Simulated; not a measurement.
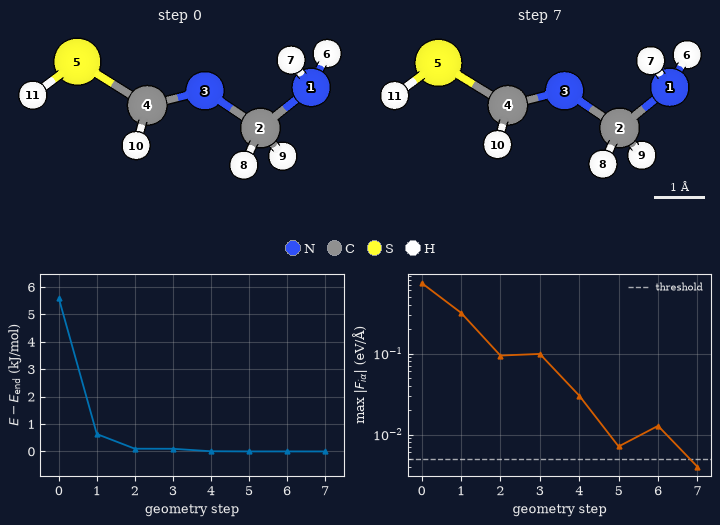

First and last geometry of a relaxation of C2H6N2S, with the history of the run. The picture is a ball-and-stick view, seen face on.

The start comes from PBE-D4/def2-SVP.

All numbers below come from RKS PBE0-D4/def2-TZVP. Settings: force threshold 0.005 eV/Å; at most 150 steps.

Question: Read the history and describe the run.

Answer: It converged. The largest move after the best rigid fit is that of H11, 0.037 Å. Largest moves by element: H 0.037 Å, S 0.033 Å, N 0.029 Å, C 0.017 Å. Near-neighbour distances that change, for instance: C4–S5 1.774 → 1.753 Å, S5–H11 1.362 → 1.342 Å, C2–H8 1.120 → 1.101 Å, C2–H9 1.113 → 1.094 Å. The energy falls by 5.59 kJ/mol in 7 geometry steps. Largest force component: 0.74 eV/Å at the start, 0.004 eV/Å at the end.

```json
{"step": "0", "E − E(0), kJ/mol": "0.00", "largest force component, eV/Å": "0.7432"}
{"step": "1", "E − E(0), kJ/mol": "-4.96", "largest force component, eV/Å": "0.3185"}
{"step": "2", "E − E(0), kJ/mol": "-5.49", "largest force component, eV/Å": "0.0943"}
{"step": "3", "E − E(0), kJ/mol": "-5.49", "largest force component, eV/Å": "0.0988"}
{"step": "4", "E − E(0), kJ/mol": "-5.58", "largest force component, eV/Å": "0.0302"}
{"step": "5", "E − E(0), kJ/mol": "-5.59", "largest force component, eV/Å": "0.0071"}
{"step": "6", "E − E(0), kJ/mol": "-5.59", "largest force component, eV/Å": "0.0128"}
{"step": "7", "E − E(0), kJ/mol": "-5.59", "largest force component, eV/Å": "0.0040"}
```

Run time: a run of the PBE0-D4/def2-TZVP relaxation behind this (11 atoms in its input) took 20 s of wall time on 4 threads of Arm Neoverse V2. Launch command: `dft run in.yaml --threads 4 --pin off --events-out ev --progress --plain --max-ram 10444MiB`. The host was shared, so the time is rough. The program was a development build.
